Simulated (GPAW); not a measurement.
Consider GaP (zinc-blende (GaAs)1-x(GaP)x, x = 1, F-43m).

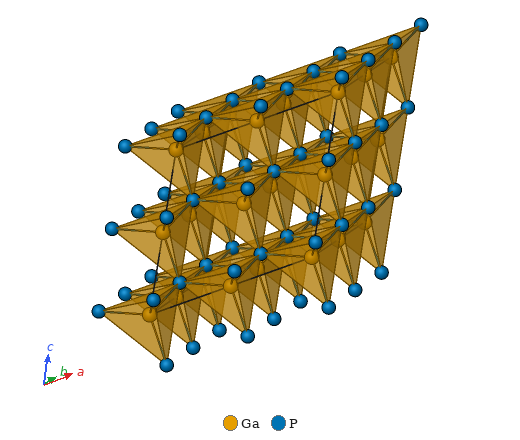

The structure (gallium orange, phosphorus blue). Some periodic images of atoms are drawn too.

```xyz
16
Lattice="0.0000 5.4510 5.4510 5.4510 0.0000 5.4510 5.4510 5.4510 0.0000" Properties=species:S:1:pos:R:3 pbc="T T T"
Ga    0.0000    0.0000    0.0000
P     1.3627    1.3627    1.3627
Ga    2.7255    2.7255    0.0000
P     4.0882    4.0882    1.3627
Ga    2.7255    0.0000    2.7255
P     4.0882    1.3627    4.0882
Ga    5.4510    2.7255    2.7255
P     6.8137    4.0882    4.0882
Ga    0.0000    2.7255    2.7255
P     1.3627    4.0882    4.0882
Ga    2.7255    5.4510    2.7255
P     4.0882    6.8137    4.0882
Ga    2.7255    2.7255    5.4510
P     4.0882    4.0882    6.8137
Ga    5.4510    5.4510    5.4510
P     6.8137    6.8137    6.8137
```

Absorber: atom 1, with 4 P at 2.36 Å (tetrahedral). Method: GPAW, LDA, excited-electron core hole (neutral cell), 16-atom cell with 7.7 Å between holes, 4×4×4 k points, dipole transitions, Gaussian full width 1.82 eV up to 4 eV, rising linearly to 3.5 eV at 25 eV.

Q: Where do the maxima of the Ga K edge fall?

Main maxima up to 25 eV above the zero (height): 3.8 eV (1.72), 7.6 eV (0.97) and 11.2 eV (1.13). A K edge sees empty p states on the absorber. 

The Ga K spectrum (energy from the bottom of the conduction band, which holds the excited electron; intensity scaled to a mean of 1 over the first 20 eV):

| E (eV) | intensity |
| --- | --- |
| -2.0 | 0.00 |
| -0.5 | 0.05 |
| 1.0 | 0.55 |
| 2.5 | 1.24 |
| 4.0 | 1.71 |
| 5.5 | 1.09 |
| 7.0 | 0.93 |
| 8.5 | 0.91 |
| 10.0 | 1.00 |
| 11.5 | 1.13 |
| 13.0 | 1.01 |
| 14.5 | 0.97 |
| 16.0 | 0.88 |
| 17.5 | 0.91 |
| 19.0 | 0.81 |
| 20.5 | 0.79 |
| 22.0 | 0.80 |
| 23.5 | 0.71 |
| 25.0 | 0.69 |

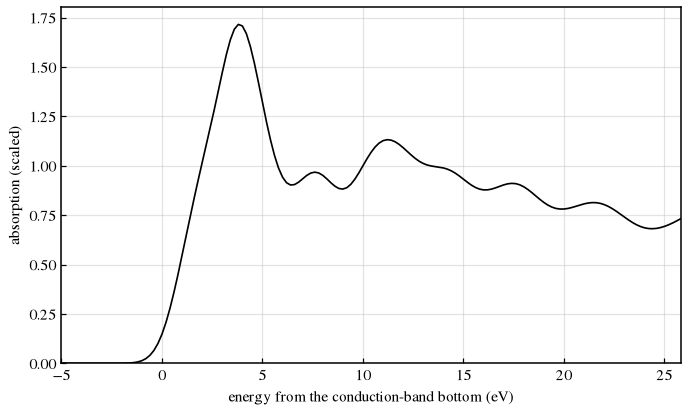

The Ga K edge.

The script folds with a Gaussian, whereas the core hole's own line is a Lorentzian, so the onset is too steep and the first peak too high. Lifetime broadening is put in by hand, and intensities beyond about 20 eV depend on it and on the partial waves; weight that the partial waves miss at high energy is lost.

Wall times of the underlying runs (GPAW, LDA, GaP, 16 atoms, cutoff 400 eV), all on 4 MPI ranks of Intel Xeon at 2.60GHz (Ice Lake), shared host:

| run | k-mesh | spectrum's k-mesh | empty bands | core hole | wall time |
| --- | --- | --- | --- | --- | --- |
| SCF | 4×4×4 | – | – | – | 18 s |
| core-level spectrum | 3×3×3 | 4×4×4 | 166 | XCH | 44 s |

[Banner, clock and machine lines of the logs are left out without a mark of their own.]

[Logs are printed without paths, hosts, clocks, repeated set-up lines and the standing remarks that a program may print on its own settings, such as how far it seeks lower states.]

[Hosts, paths, dates, database ids (printed as entryN), source tags and the programs' standing remarks are cut or masked in the printed files.]

[Lists of maxima count a maximum above −3 eV only where it reaches 4 % of the highest in the window and stands out from its surroundings by 2 % of it (1.5 % where it reaches 55 %); shoulders and weaker maxima are passed over, and of the rest the first, up to two pre-edge ones and the few strongest are named.]
